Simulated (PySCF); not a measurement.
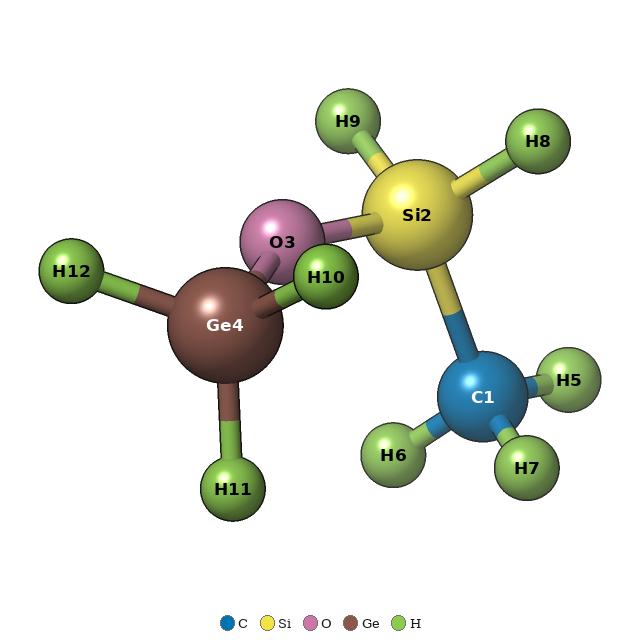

Geometry: a distorted geometry made from a computed GFN2-xTB structure, not a minimum. Properties computed with B3LYP/pcJ-1 (pcSseg-1 on Ge) indirect spin-spin coupling, non-relativistic, gas phase (PySCF 2.14.0). Isotopes: 13C, 1H, 17O, 29Si.

Give the spin–spin coupling constants of these pairs, with the number of bonds between them: C1/Si2, Si2/H8, Si2/H9, Si2/H7, Si2/H5, Si2/H12, Si2/H11.

| pair | bonds apart | J (Hz) |
| --- | --- | --- |
| C1, Si2 | 1 | −52.6 |
| Si2, H8 | 1 | −220.9 |
| Si2, H9 | 1 | −239.6 |
| Si2, H7 | 2 | 6.8 |
| Si2, H5 | 2 | 1.4 |
| Si2, H12 | 3 | −6.9 |
| Si2, H11 | 3 | 0.6 |

Time and hardware: the PySCF run behind this (12 atoms in its input) took 31 s on one thread (processor not recorded).
